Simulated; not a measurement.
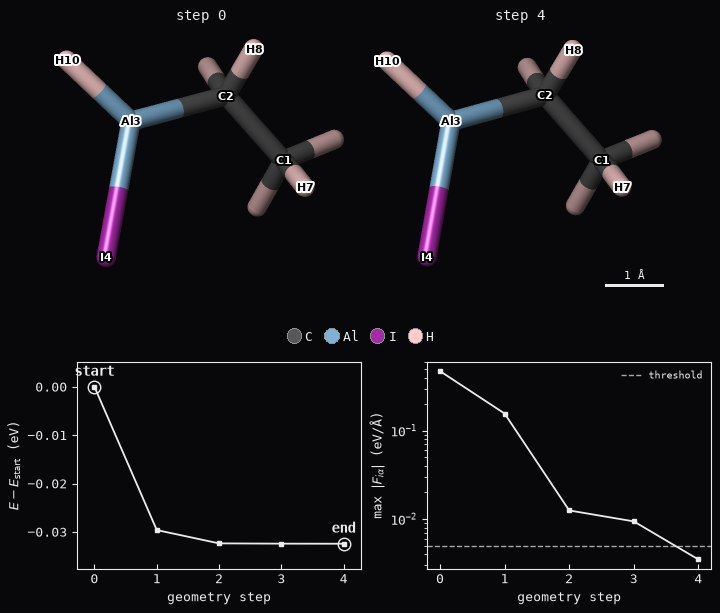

First and last geometry of a relaxation of C2H6AlI, with the history of the run. Style: stick. Shown at a tilt.

The start comes from PBE-D4/def2-SVP.

All numbers below come from RKS PBE0-D4/def2-TZVP. (force threshold 0.005 eV/Å; at most 150 steps)

Read the history and describe the run.

It converged. An H atom moves most after the best rigid fit: 0.037 Å. Largest moves by element: H 0.037 Å, I 0.036 Å, Al 0.018 Å, C 0.016 Å. Some distances before and after: Al–I 2.503 → 2.484 Å, C–H 1.110 → 1.093 Å, Al–C 1.967 → 1.950 Å, Al–H 1.597 → 1.582 Å. Over 4 geometry steps the energy falls by 0.032 eV. The largest force component goes from 0.47 to 0.0035 eV/Å.

```csv
step,"E − E(0), eV","largest force component, eV/Å"
0,0.0000,0.4721
1,-0.0296,0.1564
2,-0.0324,0.0125
3,-0.0324,0.0094
4,-0.0324,0.0035
```

The PBE0-D4/def2-TZVP relaxation behind this (10 atoms in its input) took 20 s of wall time on 4 threads of Arm Neoverse V1. The host was shared with other jobs. The program was a development build.
